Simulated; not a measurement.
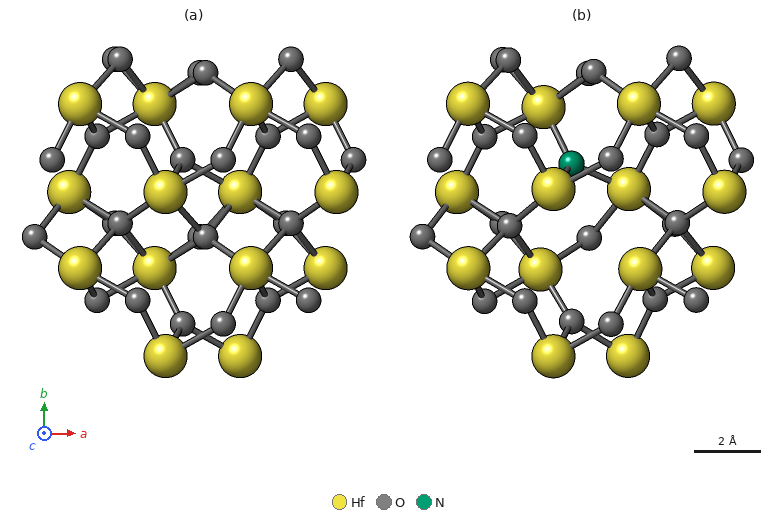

Left: perfect HfO2. Right: the same region with a pair of point defects, after relaxing the atoms in a supercell of 96 sites. A ball-and-stick model of the atoms within 5.4 Å of one point, in a slice 5.0 Å thick across the line of sight, seen along the c axis.

Computed with DFT, PBEsol, PAW, plane waves. Set-up: plane-wave cutoff 420 eV; k-point mesh 1 × 1 × 1; mesh shifted by (0.25, 0.25, 0.25); collinear spin. Fermi-Dirac smearing of 0.01 eV. The axes drawn are those of the host's conventional cell.

Which defect is it?

An oxygen atom is replaced by nitrogen and an oxygen atom is taken out (a vacancy), the two sites 2.5 Å apart.

The charge state of the cell is 0.

How does the lattice respond?

In the host the O atom has 3 Hf at 2.03 to 2.15 Å; the N atom ends with 3 Hf at 2.04 to 2.06 Å. Around the empty O site the host had 4 Hf at 2.11 to 2.23 Å, 3 O at 2.52 to 2.53 Å; after relaxation the nearest atoms are 4 Hf at 2.16 to 2.31 Å, 1 N at 2.40 Å, 3 O at 2.40 to 2.59 Å. Of the host's atoms, an oxygen atom moves furthest from its site, by 0.13 Å. The N atom itself moves 0.12 Å from where it was put. The cell's net moment is 1.00 μB.

Time and hardware: the PBEsol relaxation behind this (95 atoms in its input) needed 12 s (wall time) on one NVIDIA GB200 GPU, with 8 threads of Arm Neoverse V2. Launch command: `dft run in.yaml --threads 8 --pin off --max-ram 118750MiB --runs-dir r --events-out ev --progress --plain --backend cuda --devices 0, --max-vram 170GiB`. The machine was shared with other jobs. The program was a development build.
